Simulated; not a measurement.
**Geometry relaxation, with input and output: TaNH4SCl3F (part 1 of 2)**

System: TaNH4SCl3F.
Method: RHF/def2-SVP.

The input holds or restrains some coordinates. It belongs to a series of runs on one base structure; here: pulled along the bonds that form and break, towards end B.

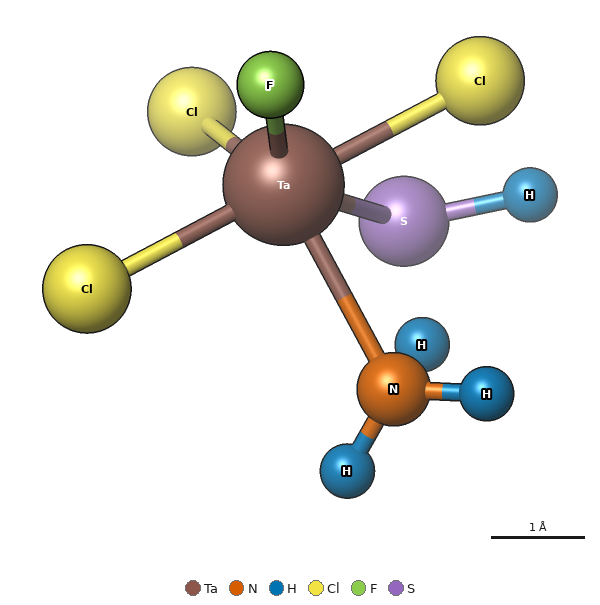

The structure as given in the input (ball-and-stick view, seen at a tilt). Sticks mark near contacts.

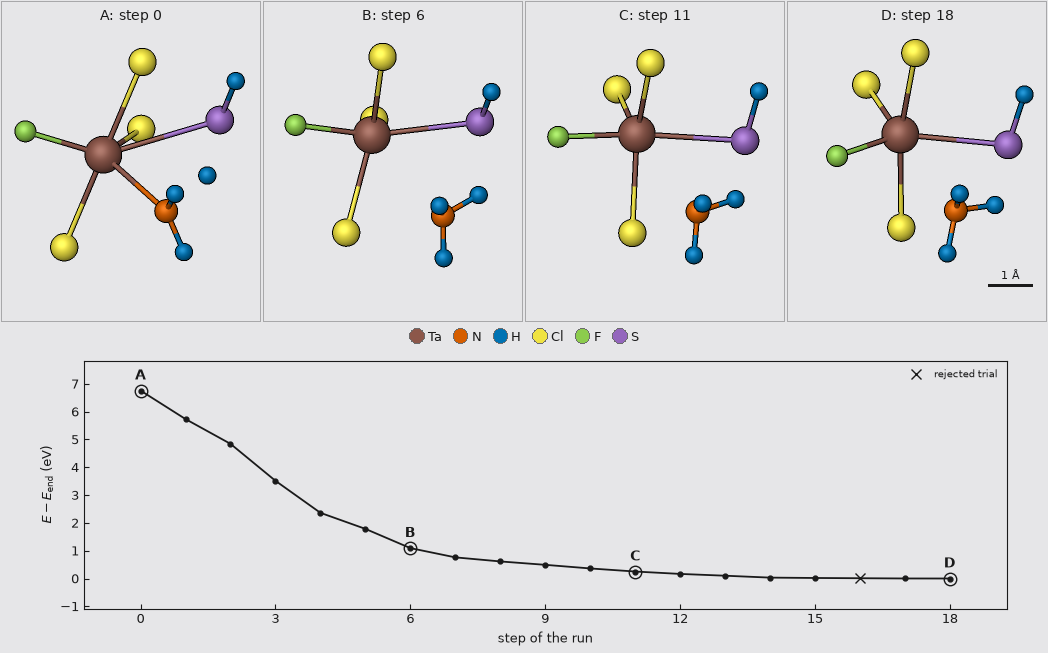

Frames of the restrained relaxation (ball-and-stick view, seen at a tilt) above the curves, on which the letters mark them (the first geometry is step 0 here and step 1 in the log).

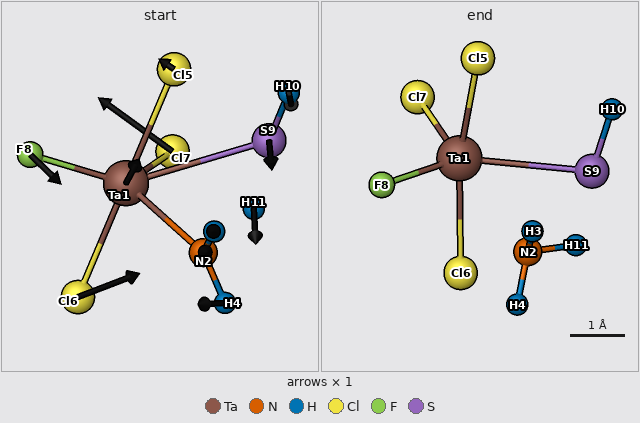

Before (left) and after (right) the restrained relaxation, at one scale (ball-and-stick view, seen at a tilt). The black arrows give the displacements, at true length. The largest move after the best rigid fit is that of Cl7, 1.73 Å. By element the largest moves are Cl 1.73 Å, H 0.95 Å, F 0.82 Å, Ta 0.74 Å, S 0.64 Å, N 0.44 Å. Among the contacts that change: Ta1–N2 2.510 → 3.342 Å, N2–H11 1.422 → 1.028 Å, Ta1–S9 2.800 → 2.481 Å, Ta1–Cl7 2.470 → 2.280 Å. New bonds form: N2–H11 (1.42 → 1.03 Å). Bonds break: Ta1–N2 (2.51 → 3.34 Å). Among the angles that change: Cl7–Ta1–S9 58.7° → 110.0°, Cl6–Ta1–S9 122.6° → 83.1°, Cl5–Ta1–S9 57.4° → 87.9°. The energy falls by 6.757 eV in 18 geometry steps. The largest force component goes from 5.3 to 1.1 eV/Å. The line search rejected the trial step at point 16 (counted from 0) and went back. (Atoms are counted from 1 in the order of the input.)

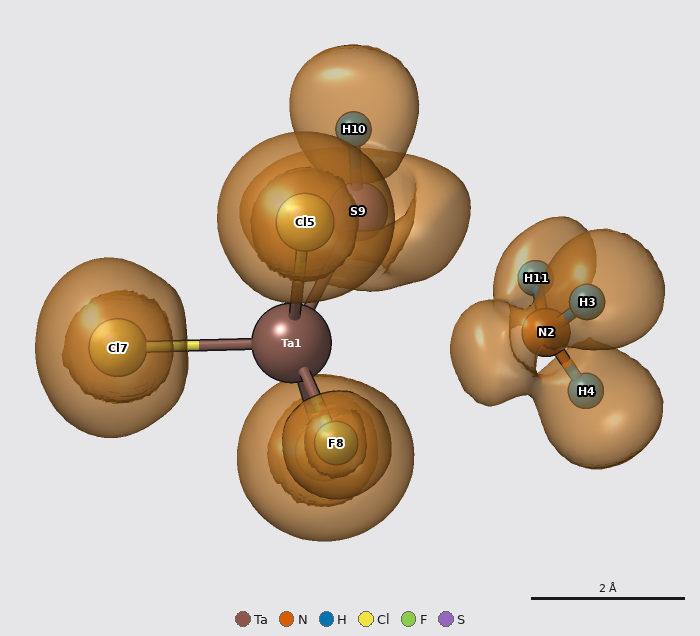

Isosurface of the ELF at 0.8 (orange), seen face on. Core shells and regions of very low density are left out. Profiles from the grid: Ta1···N2 (3.34 Å): the ELF is only about 0 between them. Ta–F (1.86 Å): the ELF peaks at about 0.85 in the valence shell of F, 0.5 Å from its nucleus, and drops to about 0.20 between the two atoms.

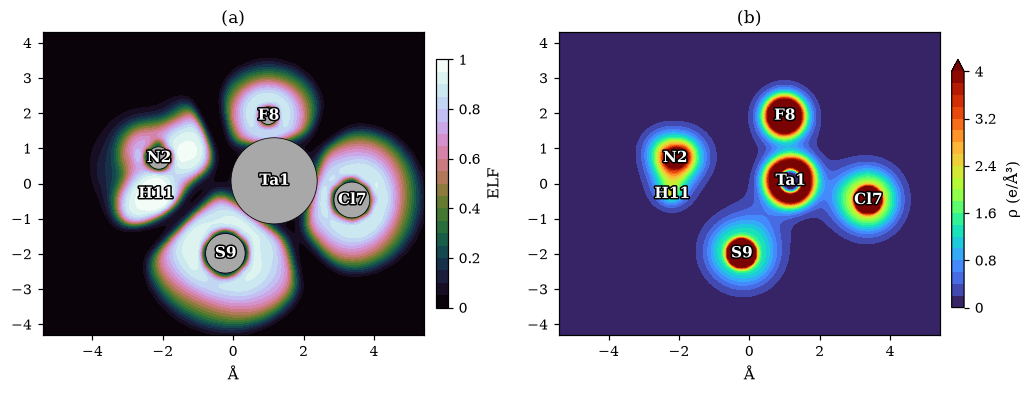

(a) electron localisation function; (b) electron density on the plane of atoms F8, Ta1 and S9. Grey discs, where drawn, cover atomic cores. Atoms in the plane: Ta, N, Cl, F, S and H. Ta1···N2 (3.34 Å): ρ is about 0.05 e/Å³ halfway; the ELF is only about 0 between them. Ta–F (1.86 Å): ρ at the midpoint is about 1 e/Å³; the ELF peaks at about 0.85 in the valence shell of F, 0.5 Å from its nucleus, and drops to about 0.20 between the two atoms. Ta–Cl (2.28 Å): ρ is about 0.71 e/Å³ halfway; the ELF peaks at about 0.90 in the valence shell of Cl, 0.8 Å from its nucleus, and is about 0.45 at the midpoint. Ta–S (2.48 Å): ρ at the midpoint is about 0.6 e/Å³; the ELF peaks at about 0.90 in the valence shell of S, 0.9 Å from its nucleus, and is about 0.65 at the midpoint. N–H (1.03 Å): ρ at the midpoint is about 2.8 e/Å³, with its minimum of 2.2 e/Å³ about 0.8 Å from N; the ELF climbs to about 1 towards the hydrogen, as it does in any bond to H (a covalent bond by its length).

The input and output of the run follow.

### Input file
```yaml
crystal:
  periodic: [false, false, false]
  atoms:
    - { symbol: Ta, position_ang: [0.0, 0.0, 0.0] }
    - { symbol: "N", position_ang: [2.51, 0.0, 0.0] }
    - { symbol: H, position_ang: [3.04, -0.5118, 0.762] }
    - { symbol: H, position_ang: [3.04, 0.5118, -0.762] }
    - { symbol: Cl, position_ang: [0.0, 0.0, 2.47] }
    - { symbol: Cl, position_ang: [0.0, 0.0, -2.47] }
    - { symbol: Cl, position_ang: [-1.235, 2.139, 0.0] }
    - { symbol: F, position_ang: [-0.965, -1.6714, 0.0] }
    - { symbol: S, position_ang: [0.8829, 2.1884, 1.5071] }
    - { symbol: H, position_ang: [1.2839, 1.7513, 2.7752] }
    - { symbol: H, position_ang: [2.1891, 1.1412, 0.7859] }
basis:
  gaussian: { orbitals: def2-SVP }
hamiltonian:
  xc: hf
relax:
  f_tol: 0.15
  max_steps: 25
  restrain:
    - { distance: [0, 8], at: 2.5, k: 30.0 }
    - { distance: [10, 1], at: 1.06, k: 30.0 }
    - { distance: [0, 1], at: 3.36, k: 30.0 }
    - { distance: [10, 8], at: 2.6, k: 30.0 }
output:
  orbitals: {}
```

Launch command:
```bash
dft run input.yaml --threads 4 --pin off --max-ram 5120MiB --backend cpu --events-out ev --progress --plain --runs-dir out
```

### Output
```
The last accepted step is kept in [file] (removed where the run ends without a failure and the disk answers)
Engine: dft, aarch64-unknown-linux-gnu
Functional definition: HF
  exchange = exact_x
  correlation = 0
1560 factors; integrals over basis functions are off by at most 3.4e-4 eV
mean field evaluation 1: about -54085.1652 eV, gradient 5.9e1 eV
mean field evaluation 2: about -54085.4671 eV, gradient 6.0e1 eV
mean field evaluation 4: about -54095.1150 eV, gradient 1.3e1 eV
mean field evaluation 8: about -54095.6133 eV, gradient 1.3e0 eV
mean field evaluation 16: about -54095.6468 eV, gradient 1.2e-4 eV
mean field evaluation 32: about -54091.3283 eV, gradient 4.6e0 eV
mean field evaluation 64: about -54094.3638 eV, gradient 1.1e1 eV
mean field -54095.64681938 eV, -1987.9783532659 hartree, gradient 1.7e-5 eV, S^2 0.000000; 1 other end points of the search recorded, 0 dependent functions left out
the calculation of the forces begins
reference -54095.64681938 eV, -1987.9783532659 hartree; 50, 50 occupied and 102, 102 virtual orbitals, 1560 factors
relax step   1: F+E_penalty+E_count = -54095.64681938 eV  Δ(F+E_penalty+E_count) = +0.000e0 eV  max|allowed force component| = 5.343e0 eV/Å  E_restraint = 23.21498861 eV  max|allowed force component, restraints' pulls added| = 2.366e1 eV/Å  Δτ_max = 0.0000 Å  (118 SCF iters, accepted)
  distance Ta 0 - S 8 = 2.8000 Å
  distance H 10 - N 1 = 1.4223 Å
  distance Ta 0 - N 1 = 2.5100 Å
  distance H 10 - S 8 = 1.8229 Å
these checks for a lower state are left out or cut short: starts, cluster_reference, orbital_swaps, neighbouring_geometries, increment
1560 factors; integrals over basis functions are off by at most 4.1e-4 eV
mean field -54096.67163515 eV, -1988.0160145507 hartree, gradient 2.6e-5 eV, S^2 0.000000; 0 other end points of the search recorded, 0 dependent functions left out
[... from here on the field's lines of each further geometry are left out, up to the last ...]
relax step   2: F+E_penalty+E_count = -54096.67163515 eV  Δ(F+E_penalty+E_count) = -1.025e0 eV  max|allowed force component| = 4.978e0 eV/Å  E_restraint = 10.10560691 eV  max|allowed force component, restraints' pulls added| = 1.553e1 eV/Å  Δτ_max = 0.1948 Å  (56 SCF iters, accepted)
relax step   3: F+E_penalty+E_count = -54097.56185424 eV  Δ(F+E_penalty+E_count) = -8.902e-1 eV  max|allowed force component| = 3.916e0 eV/Å  E_restraint = 3.25791373 eV  max|allowed force component, restraints' pulls added| = 7.650e0 eV/Å  Δτ_max = 0.1975 Å  (56 SCF iters, accepted)
relax step   4: F+E_penalty+E_count = -54098.89031045 eV  Δ(F+E_penalty+E_count) = -1.328e0 eV  max|allowed force component| = 3.737e0 eV/Å  E_restraint = 0.68897082 eV  max|allowed force component, restraints' pulls added| = 2.846e0 eV/Å  Δτ_max = 0.1956 Å  (51 SCF iters, accepted)
relax step   5: F+E_penalty+E_count = -54100.04178282 eV  Δ(F+E_penalty+E_count) = -1.151e0 eV  max|allowed force component| = 2.304e0 eV/Å  E_restraint = 0.14454645 eV  max|allowed force component, restraints' pulls added| = 1.740e0 eV/Å  Δτ_max = 0.1977 Å  (49 SCF iters, accepted)
relax step   6: F+E_penalty+E_count = -54100.61896702 eV  Δ(F+E_penalty+E_count) = -5.772e-1 eV  max|allowed force component| = 4.751e0 eV/Å  E_restraint = 0.03217176 eV  max|allowed force component, restraints' pulls added| = 4.406e0 eV/Å  Δτ_max = 0.1950 Å  (46 SCF iters, accepted)
relax step   7: F+E_penalty+E_count = -54101.31046074 eV  Δ(F+E_penalty+E_count) = -6.915e-1 eV  max|allowed force component| = 1.490e0 eV/Å  E_restraint = 0.02079162 eV  max|allowed force component, restraints' pulls added| = 9.422e-1 eV/Å  Δτ_max = 0.1953 Å  (41 SCF iters, accepted)
relax step   8: F+E_penalty+E_count = -54101.64342550 eV  Δ(F+E_penalty+E_count) = -3.330e-1 eV  max|allowed force component| = 1.100e0 eV/Å  E_restraint = 0.01997599 eV  max|allowed force component, restraints' pulls added| = 5.942e-1 eV/Å  Δτ_max = 0.1931 Å  (42 SCF iters, accepted)
relax step   9: F+E_penalty+E_count = -54101.78978995 eV  Δ(F+E_penalty+E_count) = -1.464e-1 eV  max|allowed force component| = 1.136e0 eV/Å  E_restraint = 0.01864176 eV  max|allowed force component, restraints' pulls added| = 4.901e-1 eV/Å  Δτ_max = 0.2000 Å  (42 SCF iters, accepted)
relax step  10: F+E_penalty+E_count = -54101.91170730 eV  Δ(F+E_penalty+E_count) = -1.219e-1 eV  max|allowed force component| = 1.061e0 eV/Å  E_restraint = 0.01692438 eV  max|allowed force component, restraints' pulls added| = 5.579e-1 eV/Å  Δτ_max = 0.1947 Å  (42 SCF iters, accepted)
relax step  11: F+E_penalty+E_count = -54102.04171307 eV  Δ(F+E_penalty+E_count) = -1.300e-1 eV  max|allowed force component| = 1.091e0 eV/Å  E_restraint = 0.01728087 eV  max|allowed force component, restraints' pulls added| = 3.073e-1 eV/Å  Δτ_max = 0.2000 Å  (43 SCF iters, accepted)
relax step  12: F+E_penalty+E_count = -54102.15262259 eV  Δ(F+E_penalty+E_count) = -1.109e-1 eV  max|allowed force component| = 1.104e0 eV/Å  E_restraint = 0.01745456 eV  max|allowed force component, restraints' pulls added| = 4.895e-1 eV/Å  Δτ_max = 0.1949 Å  (42 SCF iters, accepted)
relax step  13: F+E_penalty+E_count = -54102.23841840 eV  Δ(F+E_penalty+E_count) = -8.580e-2 eV  max|allowed force component| = 1.149e0 eV/Å  E_restraint = 0.01974443 eV  max|allowed force component, restraints' pulls added| = 9.714e-1 eV/Å  Δτ_max = 0.1949 Å  (41 SCF iters, accepted)
relax step  14: F+E_penalty+E_count = -54102.30299339 eV  Δ(F+E_penalty+E_count) = -6.457e-2 eV  max|allowed force component| = 1.179e0 eV/Å  E_restraint = 0.02225071 eV  max|allowed force component, restraints' pulls added| = 1.029e0 eV/Å  Δτ_max = 0.1942 Å  (41 SCF iters, accepted)
relax step  15: F+E_penalty+E_count = -54102.37144070 eV  Δ(F+E_penalty+E_count) = -6.845e-2 eV  max|allowed force component| = 1.124e0 eV/Å  E_restraint = 0.02409723 eV  max|allowed force component, restraints' pulls added| = 3.422e-1 eV/Å  Δτ_max = 0.1472 Å  (41 SCF iters, accepted)
relax step  16: F+E_penalty+E_count = -54102.38460827 eV  Δ(F+E_penalty+E_count) = -1.317e-2 eV  max|allowed force component| = 1.194e0 eV/Å  E_restraint = 0.02540698 eV  max|allowed force component, restraints' pulls added| = 4.347e-1 eV/Å  Δτ_max = 0.1924 Å  (40 SCF iters, accepted)
relax step  17: F+E_penalty+E_count = -54102.38457805 eV  Δ(F+E_penalty+E_count) = +3.023e-5 eV  max|allowed force component| = 1.121e0 eV/Å  E_restraint = 0.02664893 eV  max|allowed force component, restraints' pulls added| = 3.033e-1 eV/Å  Δτ_max = 0.1399 Å  (41 SCF iters, rejected (line search))
relax step  18: F+E_penalty+E_count = -54102.40238572 eV  Δ(F+E_penalty+E_count) = -1.778e-2 eV  max|allowed force component| = 1.169e0 eV/Å  E_restraint = 0.02707513 eV  max|allowed force component, restraints' pulls added| = 1.552e-1 eV/Å  Δτ_max = 0.0700 Å  (43 SCF iters, accepted)
the calculation of the forces begins
reference -54102.40369623 eV, -1988.2266639100 hartree; 50, 50 occupied and 102, 102 virtual orbitals, 1562 factors
relax step  19: F+E_penalty+E_count = -54102.40369623 eV  Δ(F+E_penalty+E_count) = -1.311e-3 eV  max|allowed force component| = 1.135e0 eV/Å  E_restraint = 0.02763495 eV  max|allowed force component, restraints' pulls added| = 1.096e-2 eV/Å  Δτ_max = 0.0178 Å  (43 SCF iters, accepted)
  distance Ta 0 - S 8 = 2.4814 Å
  distance H 10 - N 1 = 1.0281 Å
  distance Ta 0 - N 1 = 3.3416 Å
  distance H 10 - S 8 = 2.6118 Å
1562 factors; integrals over basis functions are off by at most 7.4e-4 eV
mean field -54102.40369623 eV, -1988.2266639100 hartree, gradient 1.7e-5 eV, S^2 0.000000; 1 other end points of the search recorded, 0 dependent functions left out
the calculation of the forces begins
reference -54102.40369623 eV, -1988.2266639100 hartree; 50, 50 occupied and 102, 102 virtual orbitals, 1562 factors
Total energy: -54102.40369623 eV, -1988.2266639100 hartree
Atom 0 at    -0.427438     0.545789     0.291902 Å, force     0.862430     0.294835     0.145663 eV/Å
Atom 1 at     2.818595    -0.240515     0.186465 Å, force    -0.405071     1.032428     0.281193 eV/Å
Atom 2 at     3.257440    -0.836914     0.866199 Å, force    -0.000888     0.002542    -0.002778 eV/Å
Atom 3 at     3.261060    -0.392085    -0.703233 Å, force     0.001431     0.001503     0.000483 eV/Å
Atom 4 at    -0.315968    -0.247196     2.496580 Å, force    -0.001595     0.004193     0.002377 eV/Å
Atom 5 at     0.089579     1.312356    -1.852183 Å, force     0.002554    -0.001202    -0.005238 eV/Å
Atom 6 at    -2.611168     1.199364     0.333689 Å, force     0.002749    -0.003103     0.003904 eV/Å
Atom 7 at    -0.336822    -1.207948    -0.317576 Å, force     0.000344    -0.000986    -0.009473 eV/Å
Atom 8 at     1.036173     2.424087     0.990036 Å, force    -0.593180    -0.192626    -0.086512 eV/Å
Atom 9 at     1.013395     2.252233     2.313244 Å, force     0.004816    -0.002663     0.000002 eV/Å
Atom 10 at     2.961054     0.739330     0.463077 Å, force     0.126411    -1.134923    -0.329622 eV/Å
Dipole moment:     0.434308    -0.007500     0.191188 e Å
```

### Trajectory as extended XYZ (Å, eV, eV/Å), 19 frames, from step=1 to step=19
```
11
Properties=species:S:1:pos:R:3:forces:R:3 step=1 energy=-54095.64682
Ta    0.0000    0.0000    0.0000    1.0918   3.0320   0.9707
N     2.5100    0.0000    0.0000   -2.1187   2.9773   2.3699
H     3.0400   -0.5118    0.7620   -0.5939   0.7769  -2.2783
H     3.0400    0.5118   -0.7620   -0.6613  -1.7865   1.5789
Cl    0.0000    0.0000    2.4700   -2.1598  -5.3427   0.1694
Cl    0.0000    0.0000   -2.4700    0.3002  -0.0295   2.0212
Cl   -1.2350    2.1390    0.0000   -1.5928  -2.4651  -2.2253
F    -0.9650   -1.6714    0.0000    1.1278   1.9822   0.4041
S     0.8829    2.1884    1.5071    4.5069   1.5096   0.3627
H     1.2839    1.7513    2.7752   -0.0371   0.8929  -1.8293
H     2.1891    1.1412    0.7859    0.1367  -1.5472  -1.5440
```

The run behind this (11 atoms in its input) took 57 s (wall time) on 4 threads of Arm Neoverse V1, with a peak memory of 0.53 GiB. The host was shared, so the time is rough. The program was a development build.
